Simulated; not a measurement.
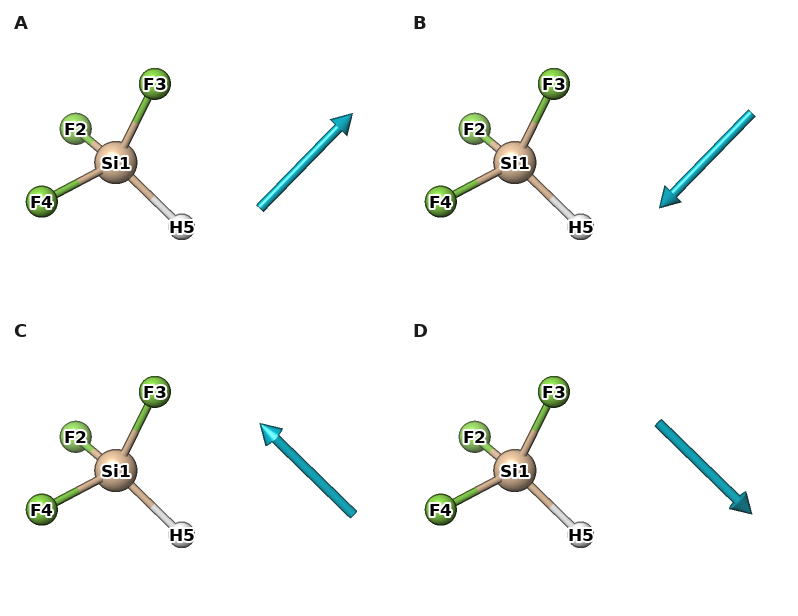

The same molecule four times, each with an arrow. The computed structure is the end point of a PBE0-D4/def2-TZVP optimisation. Properties computed with RKS PBE0-D4/def2-TZVP.

**Which arrow points along the dipole moment, from the negative to the positive end?**

D. The dipole moment is 1.32 D; it points from the side of F2, F3, F4 to the side of H5 (the outermost atoms at the two ends).

Cost: the PBE0-D4/def2-TZVP relaxation behind this (5 atoms in its input) took 3.9 s of wall time on 4 threads of Arm Neoverse V2. The host was shared with other jobs. The program was a development build.
